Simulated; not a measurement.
## Run report: Ge, single-point calculation

Ge (slab, 4 atoms in the cell), computed with DFT, PBE, norm-conserving pseudopotentials, the program's default files, scalar-relativistic, no spin polarisation.

It belongs to a series of runs on one base structure; here: norm-conserving files. Figures and captions count atoms from 1; the log counts them from 0 in places.

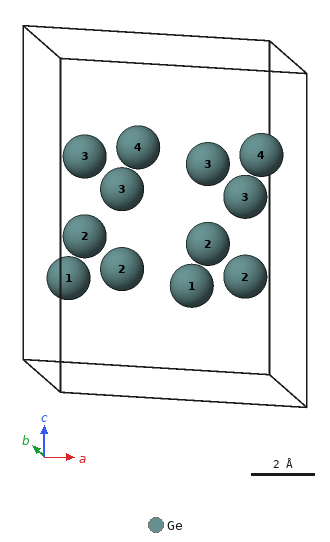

Figure 1. The structure (spheres-only view of the 2 × 1 repeat of the cell, with the vacuum cut short, seen slightly off an axis; atoms are numbered from 1 in the order of the input).

Input file
```yaml
crystal:
  lattice:
    - [4.0736070246, 0.0, 0.0]
    - [-2.0368035123, 3.5278471684, 0.0]
    - [0.0, 0.0, 20.1576]
  atoms:
    - { symbol: Ge, position: [0.1666666667, 0.3333333333, 0.3961578051] }
    - { symbol: Ge, position: [0.5, 1.0, 0.4336302494] }
    - { symbol: Ge, position: [0.5, 1.0, 0.5663697484] }
    - { symbol: Ge, position: [0.8333333333, 0.6666666667, 0.6038421977] }
kpoints:
  mp_grid: { grid: [9, 9, 1] }
scf:
  occupations: { method: fermi_dirac, width: 0.02 }
hamiltonian:
  xc: pbe
  pseudopotentials: { kind: nc }
output:
  forces: true
  stress: true
  eigenvalues: true
efield:
  axis: 3
  amplitude: 0
  dipole_correction: true
```

Run as:
```bash
dft run input.yaml --threads 1 --pin off --max-ram 3584MiB --backend cpu --events-out ev --progress --plain --runs-dir out
```

Output
```
Engine: dft, x86_64-unknown-linux-gnu
Pseudopotentials: kind: nc
Pseudopotential: Ge, nc, valence charge 14, recommended cutoff 1061.244064 eV (normal), Ge.nc.paw
Functional definition: PBE
  parameter kappa = 0.804
  parameter beta = 0.06672455060314922
  exchange = pbe_x(kappa = kappa, mu = beta*pi^2/3)
  correlation = pbe_c(beta = beta)
Crystal: 4 atoms, lattice volume = 289.686 Å³
Basis set: ecut = 1061.244064 eV, 22739 PW (Γ), exchange–correlation on 90×90×432 points (8 copies of the dense FFT grid, shifted against one another)
Bands: 34, of which v1, the nominal top of the filled ones, is band 28 counted from 1 (27 counted from 0)
Symmetry: 6 space group operations
k-points: 12 of 81 (time reversal used)
Non-local potential: Ge, projectors of the file, l = 0: 2, l = 1: 2, l = 2: 2
Initial density: superposition of atomic densities (neutral atoms: chi_scale 0, normalization atom)
Initial wavefunctions: pseudopotential atomic-orbital guess
Functional: x = pbe(κ = 0.804, μ = 0.2195149727645171), c = pbe(β = 0.06672455060314922)
iter 1 solved again at ethr=1.68e-3 eV; its pass at ethr=3.10e-3 eV (dr2=9.43e-1 eV) is discarded
SCF iter   1: F=—  HF=-9720.971062 eV  |F-HF|=—  |Δ(HF+E_count)|=         —  Δρ=1.65e-2  dr2=9.66e-1  ethr=1.68e-3  p=0.000 e·Å  D=1.01e-13 V/Å  ΔV_dip=-0.00 eV  dr2_dipole=6.22e-11  V_vac-E_F(+/−)=5.75/5.75 eV  ⟨swp⟩=1.1  Hψ=2346  notcnv=0
efield: sawtooth ramp at fractional position 0.9500 (placed from the atoms, in the widest stretch of the axis that holds none; the zero of the levels goes with the place), width 0.1000; the density the first Hamiltonian is built on has a dipole p = 0.000 e·Å; the dipole correction subtracts the counter field D = 1.01e-13 V/Å, which shifts the + side's vacuum level by -0.00 eV against the − side's; the planar-averaged density in the ramp window peaks in size at 6.2e-9 e/Å³
preconditioner: auto → LDOS  [insulator: Δε(μ)=0.197 eV  Ē_g=22.006 eV  σ=0.020 eV  W_gap=0.50  n_scr=54 (ndim 8)  ℏωp=16.3 eV  f_vac=0.608  D(μ)=1.24/eV (n_scr^D=4)  ε∞_Penn≈1.6  β→1.0]
SCF iter   2: F=—  HF=-9720.750015 eV  |F-HF|=—  |Δ(HF+E_count)|=   2.21e-1  Δρ=4.02e-3  dr2=1.92e-2  ethr=1.68e-3  p=-0.000 e·Å  D=-3.35e-6 V/Å  ΔV_dip=0.00 eV  dr2_dipole=1.94e-12  V_vac-E_F(+/−)=4.69/4.69 eV  ⟨swp⟩=4.3  Hψ=853  notcnv=0  defer=3
SCF iter   3: F=—  HF=-9720.753630 eV  |F-HF|=—  |Δ(HF+E_count)|=   3.61e-3  Δρ=1.09e-3  dr2=3.15e-3  ethr=3.44e-5  p=-0.000 e·Å  D=-2.11e-6 V/Å  ΔV_dip=0.00 eV  dr2_dipole=4.23e-12  V_vac-E_F(+/−)=4.67/4.67 eV  ⟨swp⟩=3.5  Hψ=939  notcnv=0  defer=15
SCF iter   4: F=—  HF=-9720.753294 eV  |F-HF|=—  |Δ(HF+E_count)|=   3.36e-4  Δρ=3.43e-4  dr2=3.36e-4  ethr=5.62e-6  p=-0.000 e·Å  D=-7.15e-7 V/Å  ΔV_dip=0.00 eV  dr2_dipole=1.20e-11  V_vac-E_F(+/−)=4.64/4.64 eV  ⟨swp⟩=2.6  Hψ=789  notcnv=0  defer=15
SCF iter   5: F=—  HF=-9720.753276 eV  |F-HF|=—  |Δ(HF+E_count)|=   1.77e-5  Δρ=1.59e-4  dr2=6.75e-5  ethr=6.00e-7  p=-0.000 e·Å  D=-8.27e-8 V/Å  ΔV_dip=0.00 eV  dr2_dipole=5.66e-12  V_vac-E_F(+/−)=4.64/4.64 eV  ⟨swp⟩=2.0  Hψ=738  notcnv=0  defer=15
SCF iter   6: F=—  HF=-9720.753253 eV  |F-HF|=—  |Δ(HF+E_count)|=   2.33e-5  Δρ=3.08e-5  dr2=2.32e-6  ethr=1.21e-7  p=-0.000 e·Å  D=-8.66e-8 V/Å  ΔV_dip=0.00 eV  dr2_dipole=1.82e-14  V_vac-E_F(+/−)=4.63/4.63 eV  ⟨swp⟩=2.0  Hψ=729  notcnv=0  defer=15
SCF iter   7: F=—  HF=-9720.753253 eV  |F-HF|=—  |Δ(HF+E_count)|=   2.33e-7  Δρ=8.16e-6  dr2=3.65e-7  ethr=4.14e-9  p=-0.000 e·Å  D=-4.61e-8 V/Å  ΔV_dip=0.00 eV  dr2_dipole=3.11e-13  V_vac-E_F(+/−)=4.63/4.63 eV  ⟨swp⟩=2.0  Hψ=615  notcnv=0  defer=15
SCF iter   8: F=-9720.753253 eV  HF=-9720.753253 eV  |F-HF|=4.87e-9  |Δ(HF+E_count)|=   1.60e-8  Δρ=1.92e-6  dr2=1.62e-8  ethr=1.79e-10  p=-0.000 e·Å  D=-8.16e-10 V/Å  ΔV_dip=0.00 eV  dr2_dipole=6.63e-14  V_vac-E_F(+/−)=4.63/4.63 eV  ⟨swp⟩=12.8  Hψ=2034  notcnv=0
SCF 1 converged in 8 iterations: F = -9720.753253 eV  dr2 = 1.62e-8
```

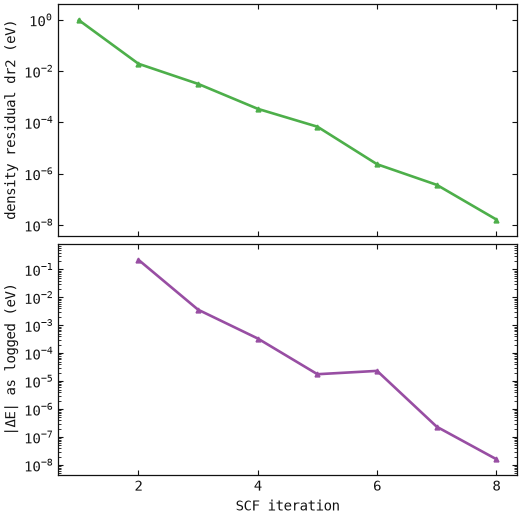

Figure 2. Convergence of the self-consistent field: density residual dr2 and size of the energy change against the SCF iteration. The residual falls at every step.

```
SCF converged after 8 iterations
Free energy (F): -9720.753253 eV
Harris-Foulkes:  -9720.753253 eV  (|F-HF|=4.87e-9)
Internal energy: -9720.751563 eV  (E = F + TS)
E sigma→0 (E₀):  -9720.752408 eV
Entropy (-TS):   -0.001690 eV (-0.422 meV/atom)
Fermi energy:    -0.334622 eV
Dipole field:    D = -0.000000 V/Å  (p = -0.000000 e·Å, saw-weighted, corrected)
Work function:   Φ+ = 4.6334 eV   Φ− = 4.6334 eV
Levels:          The Fermi level and band energies are counted from a zero that moves with the ramp; work functions are not
--- Per-component energies (eV) ---
  E_band       = -1066.359750
  E_kinetic    = 7291.607782
  E_local      = -40295.319560  (includes V_loc(G=0)·N_el)
  E_nonlocal   = -3765.047183
  E_hartree    = 18641.157122
  E_xc         = -2372.054720
  E_vxc        = -1579.904391  (∫ρ·V_xc dr)
  E_efield     = 0.000000  (sawtooth field / dipole correction)
  E_vefield    = -0.000000  (∫n·V_field dr)
  E_ewald      = 10778.904996
  E_smearing   = -0.001690  (= −TS)
  E_closure    = -0.000000  (closes the sum)
  Σ components = -9720.753253   (vs F -9720.753253, Δ=0.00e0)
--- Forces (eV/Å), atoms counted from 1 ---
  atom   1  Ge     0.00000000    -0.00000000    -0.00446382
  atom   2  Ge     0.00000000     0.00000000     0.00335315
  atom   3  Ge     0.00000000    -0.00000000    -0.00335291
  atom   4  Ge     0.00000000     0.00000000     0.00446367
  max |Σ_I F_I| component: 8.49e-8 eV/Å
--- Stress (GPa, compression-positive) ---
       -0.158783       0.000000       0.000000
       -0.000000      -0.158783       0.000000
        0.000000       0.000000       0.005181
  P = ⅓ Tr σ = -0.1041 GPa (-1.041 kbar)
--- Band table (eV; the first three rows and the last of 12) ---
  k-point 0: bands = ["-24.7428", "-24.7387", "-24.7387", "-24.7253", "-24.7253", "-24.6849", "-24.6849", "-24.6719", "-24.6719", "-24.6350", "-24.5867", "-24.5808", "-24.5025", "-24.5025", "-24.4994", "-24.4994", "-24.4722", "-24.4722", "-24.4659", "-24.4659", "-11.7607", "-10.9522", "-5.3776", "-2.4987", "-0.8973", "-0.8973", "-0.3784", "-0.3784", "0.1156", "0.5894", "1.4923", "3.3456", "3.3456", "3.7508"]
  k-point 1: bands = ["-24.7528", "-24.7409", "-24.7347", "-24.7283", "-24.7268", "-24.6816", "-24.6795", "-24.6693", "-24.6661", "-24.6356", "-24.5834", "-24.5766", "-24.5124", "-24.5116", "-24.5080", "-24.5076", "-24.4675", "-24.4633", "-24.4610", "-24.4577", "-11.6313", "-10.8213", "-5.4219", "-2.9532", "-2.0939", "-1.1708", "-1.1462", "-0.6074", "1.2096", "1.3984", "1.6725", "3.2011", "3.7140", "3.7166"]
  k-point 2: bands = ["-24.7639", "-24.7445", "-24.7347", "-24.7339", "-24.7277", "-24.6743", "-24.6734", "-24.6653", "-24.6545", "-24.6373", "-24.5725", "-24.5651", "-24.5273", "-24.5251", "-24.5231", "-24.5219", "-24.4631", "-24.4564", "-24.4491", "-24.4448", "-11.2500", "-10.4357", "-5.8019", "-4.3389", "-3.0715", "-1.6937", "-1.2229", "-1.0878", "0.8157", "1.7180", "1.9798", "3.8633", "4.4004", "4.4865"]
  k-point 11: bands = ["-24.7754", "-24.7605", "-24.7605", "-24.7215", "-24.7215", "-24.6946", "-24.6501", "-24.6501", "-24.6176", "-24.6176", "-24.5581", "-24.5581", "-24.5444", "-24.5399", "-24.5268", "-24.5196", "-24.5196", "-24.4968", "-24.4049", "-24.4049", "-9.2281", "-8.3285", "-8.3285", "-7.7852", "-3.8204", "-3.8204", "-2.1715", "-0.3387", "-0.3387", "2.3607", "4.0837", "4.0837", "5.8013", "5.8519"]
```

Results in brief

| quantity | value |
| --- | --- |
| outcome | converged |
| electrons treated | 56 |
| free energy | −9720.7533 eV |
| Fermi energy | −0.335 eV |
| largest force (length of the vector) | 0.004 eV/Å |
| hardware | 1 thread of Intel Xeon (Granite Rapids), 64 GiB of memory available, shared host |
| wall time | 19 s |
| peak memory | 0.84 GiB |
